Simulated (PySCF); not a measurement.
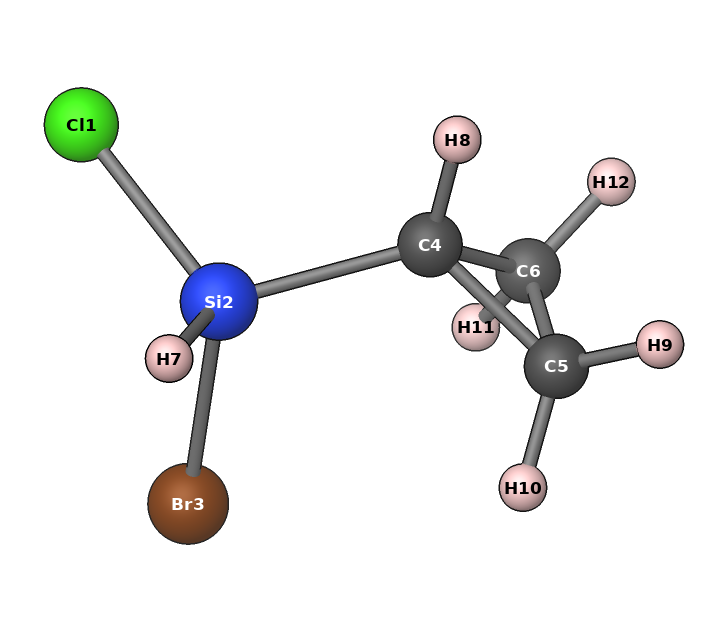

The geometry was computed by an optimisation with GFN2-xTB. No frequency run is at hand to confirm it as a minimum. Method: B3LYP/pcJ-1 (pcSseg-1 on Br) indirect spin-spin coupling, non-relativistic, gas phase (PySCF 2.14.0). Isotopes: 13C, 1H, 29Si.

Give the spin–spin coupling constants of these pairs, with the number of bonds between them: Si2/C4, Si2/H7, Si2/C5, Si2/C6, Si2/H8, Si2/H10, Si2/H11, Si2/H9, Si2/H12.

```tsv
pair	bonds apart	J (Hz)
Si2, C4	1	−86.7
Si2, H7	1	−300.1
Si2, C5	2	0.8
Si2, C6	2	3.4
Si2, H8	2	−9.1
Si2, H10	3	−11.2
Si2, H11	3	−12.9
Si2, H9	3	−7.6
Si2, H12	3	−5.4
```

The geometry is semi-empirical. Around Br, Si such bond lengths and angles can be off by a tenth of an ångström or more and by several degrees, and values that hang on the shape move with them.

Cost: the PySCF run behind this (12 atoms in its input) took 1.8 min of wall time on one thread of Arm Neoverse N1, with a peak memory of 1 GiB. The host was shared with other jobs.
